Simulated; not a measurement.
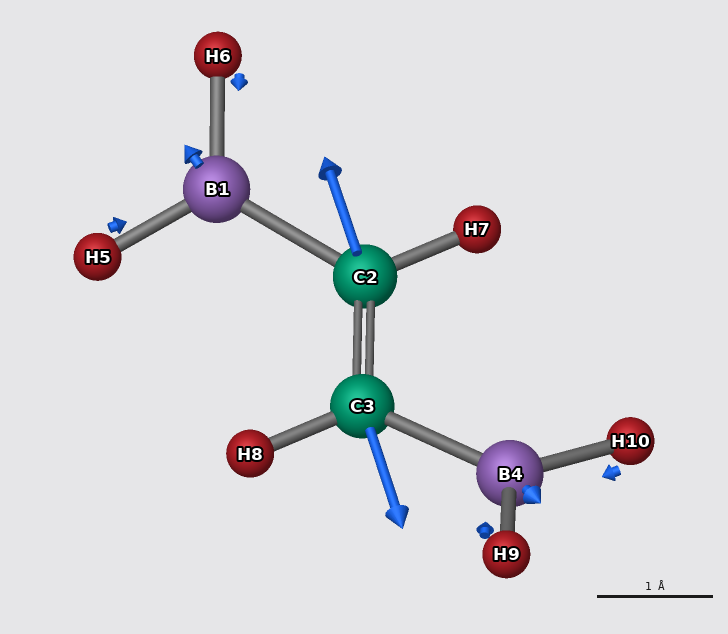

Arrows show the forces on the atoms, 4 Å of arrow for 1 eV/Å; forces under a tenth of the largest aren't drawn. Level of theory: r2SCAN-D4/def2-TZVPP.

Question: Which bond do the forces act along most?

Answer: C2–C3, now 1.352 Å: the forces push its atoms apart, so a first step downhill lengthens it.

List the force components in the frame of the picture (x right, y up, z towards the viewer), in eV/Å.

```json
{"atom": "B1", "Fx": "−0.03", "Fy": "0.05", "Fz": "−0.02"}
{"atom": "C2", "Fx": "−0.07", "Fy": "0.21", "Fz": "−0.14"}
{"atom": "C3", "Fx": "0.07", "Fy": "−0.22", "Fz": "0.14"}
{"atom": "B4", "Fx": "0.03", "Fy": "−0.03", "Fz": "0.04"}
{"atom": "H5", "Fx": "0.04", "Fy": "0.01", "Fz": "−0.01"}
{"atom": "H6", "Fx": "0.00", "Fy": "−0.03", "Fz": "0.02"}
{"atom": "H7", "Fx": "0.01", "Fy": "−0.01", "Fz": "0.00"}
{"atom": "H8", "Fx": "−0.01", "Fy": "0.00", "Fz": "−0.01"}
{"atom": "H9", "Fx": "0.00", "Fy": "0.03", "Fz": "−0.02"}
{"atom": "H10", "Fx": "−0.04", "Fy": "−0.01", "Fz": "0.01"}
```

A run of the r2SCAN-D4/def2-TZVPP single point behind this (10 atoms in its input) took 4.7 s of wall time on 2 threads of Arm Neoverse V1. Command: `dft run in.yaml --threads 2 --pin off --events-out ev --progress --plain --max-ram 4352MiB`. The host was shared, so the time is rough. The program was a development build.
